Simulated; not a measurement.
## Si: single-point calculation

The run: single-point calculation of Si (2 atoms in the cell). Method and program: DFT PBEsol, scalar-relativistic, plane waves, PAW, no spin polarisation.

It belongs to a series of runs on one base structure; here: volume 20.053 Å³/atom. Figures and captions count atoms from 1; the log counts them from 0 in places.

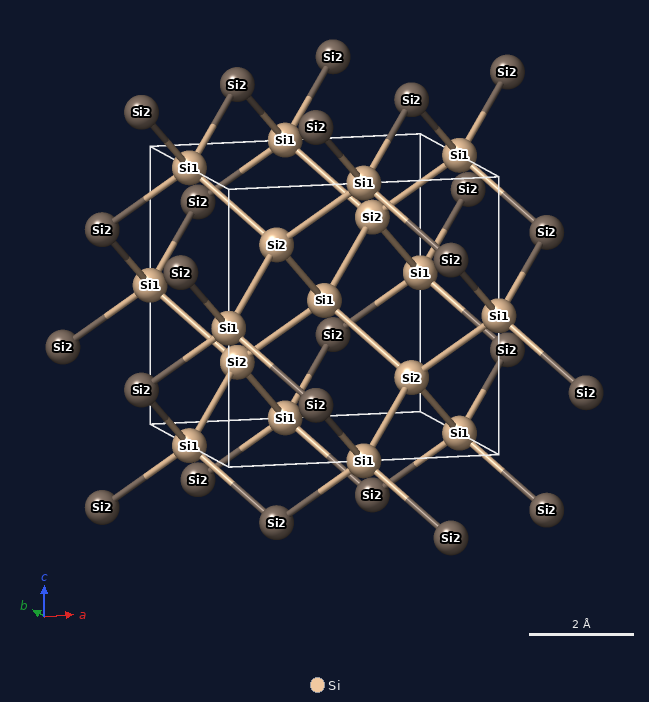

**Figure 1.** The structure as given in the input (ball-and-stick view of the cell 4 times as large as that of the calculation, set on its symmetry axes, seen slightly off an axis; neighbours outside the cell are drawn fainter; atoms are numbered from 1 in the order of the input).

**Input**
```yaml
crystal:
  lattice:
    - [0.0, 2.716830439, 2.716830439]
    - [2.716830439, 0.0, 2.716830439]
    - [2.716830439, 2.716830439, 0.0]
  atoms:
    - { symbol: Si, position: [0.5, 0.5, 0.5] }
    - { symbol: Si, position: [0.75, 0.75, 0.75] }
basis:
  ecutwfc: 420
  ecutrho_ratio: 4
kpoints:
  mp_grid: { grid: [12, 12, 12] }
hamiltonian:
  xc: pbesol
scf:
  occupations: { method: gaussian, width: 0.05 }
output:
  forces: true
  stress: true
  eigenvalues: true
```

Run as:
```bash
dft run input.yaml --threads 8 --pin off --max-ram 15360MiB --backend cpu --events-out ev --progress --plain --runs-dir out
```

**The program's output**
```
Engine: dft, x86_64-unknown-linux-gnu
Pseudopotentials: kind: paw
Pseudopotential: Si, paw, valence charge 4, recommended cutoff 420 eV (normal), Si.paw
Functional definition: PBEsol
  exchange = pbesol_x
  correlation = pbesol_c
Crystal: 2 atoms, lattice volume = 40.107 Å³
Basis set: ecut = 420 eV, 749 PW (Γ), exchange–correlation on 54×54×54 points (8 copies of the dense FFT grid, shifted against one another)
Bands: 8, of which v1, the nominal top of the filled ones, is band 4 counted from 1 (3 counted from 0)
Symmetry: 48 space group operations
Space group: Fd-3m (ITA 227), of the structure as read, at distance tolerance 3.4e-5 Å
k-points: 72 of 1728
Non-local potential: Si, projectors of the file, l = 0: 2, l = 1: 2, l = 2: 2
PAW form: soft (Blöchl's): semilocal exchange-correlation on the pseudo side does not see the compensation charge
PAW frozen core: Si, regenerated for the run's functional, and the local potential with it (the file was generated under x = pbe(κ = 0.804, μ = 0.2195149727645171), c = pbe(β = 0.06672455060314922))
PAW one-centre angular grid: Si, 110 points (default); XC on 64 Gauss nodes
Initial density: superposition of atomic densities (neutral atoms: chi_scale 0, normalization atom), corrected by the library's trained network
Initial wavefunctions: pseudopotential atomic-orbital guess
Functional: x = pbesol(κ = 0.804, μ = 0.12345679012345678), c = pbesol(β = 0.046)
SCF iter   1: F=—  HF=-1242.985485 eV  |F-HF|=—  |Δ(HF+E_count)|=         —  Δρ=2.90e-3  dr2=3.81e-3  ethr=1.77e-3  ⟨swp⟩=6.0  Hψ=5111  notcnv=0
preconditioner: auto → none  [insulator: Δε(μ)=0.442 eV  Ē_g=9.412 eV  σ=0.050 eV  W_gap=1.00  n_scr=8 (ndim 8)  ℏωp=16.6 eV  f_vac=0.000  D(μ)=0.00/eV (n_scr^D=0)  ε∞_Penn≈4.1]
SCF iter   2: F=—  HF=-1242.984992 eV  |F-HF|=—  |Δ(HF+E_count)|=   4.93e-4  Δρ=1.12e-3  dr2=4.69e-4  ethr=4.76e-5  ⟨swp⟩=2.0  Hψ=1325  notcnv=0
SCF iter   3: F=—  HF=-1242.984968 eV  |F-HF|=—  |Δ(HF+E_count)|=   2.40e-5  Δρ=1.74e-4  dr2=7.34e-6  ethr=5.87e-6  ⟨swp⟩=2.0  Hψ=862  notcnv=0
SCF iter   4: F=—  HF=-1242.984967 eV  |F-HF|=—  |Δ(HF+E_count)|=   1.14e-6  Δρ=1.50e-5  dr2=6.81e-8  ethr=9.18e-8  ⟨swp⟩=2.0  Hψ=792  notcnv=0
iter 5 did not close the SCF: its close was put off for the readings that it lacked (scf_convergence_deferred on its scf_iter line)
SCF iter   5: F=-1242.984967 eV  HF=-1242.984967 eV  |F-HF|=6.68e-10  |Δ(HF+E_count)|=   4.21e-9  Δρ=3.23e-6  dr2=2.26e-9  ethr=8.51e-10  ⟨swp⟩=2.0  Hψ=853  notcnv=0
SCF iter   6: F=-1242.984967 eV  HF=-1242.984967 eV  |F-HF|=1.39e-11  |Δ(HF+E_count)|=  8.68e-10  Δρ=3.73e-7  dr2=3.85e-11  ethr=2.83e-11  ⟨swp⟩=1.4  Hψ=1781  notcnv=0
SCF 1 converged in 6 iterations: F = -1242.984967 eV  dr2 = 3.85e-11
  greatest PAW one-centre occupation: 0.637 electrons in one spin orbital (limit 2), on the Si atom at site 1 (counted from 0), in its partial waves of l = 0
SCF converged after 6 iterations
Free energy (F): -1242.984967 eV
Harris-Foulkes:  -1242.984967 eV  (|F-HF|=1.39e-11)
Internal energy: -1242.984967 eV  (E = F + TS)
E sigma→0 (E₀):  -1242.984967 eV
Fermi energy:    6.394781 eV
--- Per-component energies (eV) ---
  E_band       = 8.670091
  E_kinetic    = 80.521158
  E_local      = -54.701525  (includes V_loc(G=0)·N_el)
  E_nonlocal   = 52.107674
  E_hartree    = 14.649130
  E_xc         = -109.328143
  E_vxc        = -93.621874  (∫ρ·V_xc dr)
  E_paw        = -997.889111  (= ΣΔE_a)
  E_vpaw       = -4.933642  (= ΣTr[D̂ρ^β])
  E_aug_tail   = 0.000012  (compensation charges beyond the density's cutoff)
  E_ewald      = -228.407282
  E_core_change = 0.063121  (= ΣΔE_core)
  E_smearing   = -0.000000  (= −TS)
  E_closure    = -0.000000  (closes the sum)
  Σ components = -1242.984967   (vs F -1242.984967, Δ=0.00e0)
--- Forces (eV/Å), atoms counted from 1 ---
  atom   1  Si     0.00000000     0.00000000     0.00000000
  atom   2  Si    -0.00000000     0.00000000     0.00000000
  max |Σ_I F_I| component: 4.16e-17 eV/Å
--- Stress (GPa, compression-positive) ---
        0.000037       0.000000      -0.000000
        0.000000       0.000037       0.000000
       -0.000000      -0.000000       0.000037
  P = ⅓ Tr σ = 0.0000 GPa (0.000 kbar)
--- Band table (eV; the first three rows and the last of 72) ---
  k-point 0: bands = ["-5.8123", "6.1644", "6.1644", "6.1644", "8.6838", "8.6838", "8.6838", "9.4564"]
  k-point 1: bands = ["-5.7211", "5.2965", "6.0190", "6.0190", "8.7181", "8.8968", "8.8968", "10.1268"]
  k-point 2: bands = ["-5.4503", "3.7671", "5.7105", "5.7105", "8.4477", "9.3334", "9.3334", "11.5456"]
  k-point 71: bands = ["-1.4904", "-1.4904", "2.2678", "2.2678", "10.3401", "10.3401", "11.1032", "11.1032"]
```

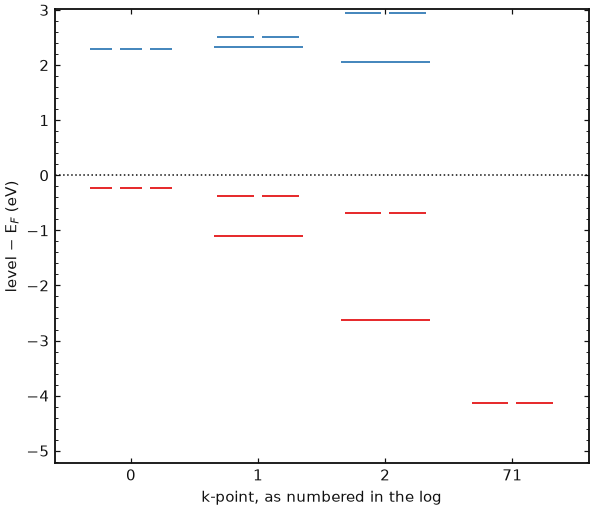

**Figure 2.** Kohn–Sham levels near the Fermi level (dotted) at the few k-points that the log prints; levels within 0.02 eV of each other stand side by side. Among these points the highest filled and lowest empty levels are 2.28 eV apart; the gap on the full mesh, 0.46 eV, has an edge at a point that isn't printed.

**Summary**

| quantity | value |
| --- | --- |
| outcome | converged |
| space group (tolerance 0.01 Å) | Fd-3m (227) |
| electrons treated | 8 |
| free energy | −1242.9850 eV |
| Fermi energy | 6.395 eV |
| gap on the k-point mesh | 0.46 eV |
| pressure | 0.00 GPa |
| largest force (length of the vector) | under 0.001 eV/Å |
| hardware | 8 threads of Intel Xeon (Granite Rapids), 64 GiB of memory available, shared host |
| peak memory | 0.35 GiB |

The PBEsol single point behind this (2 atoms in its input) took 0.26 s of wall time on 8 threads of Intel Xeon 6975P-C (Granite Rapids). The machine was shared, and the program was a development build.
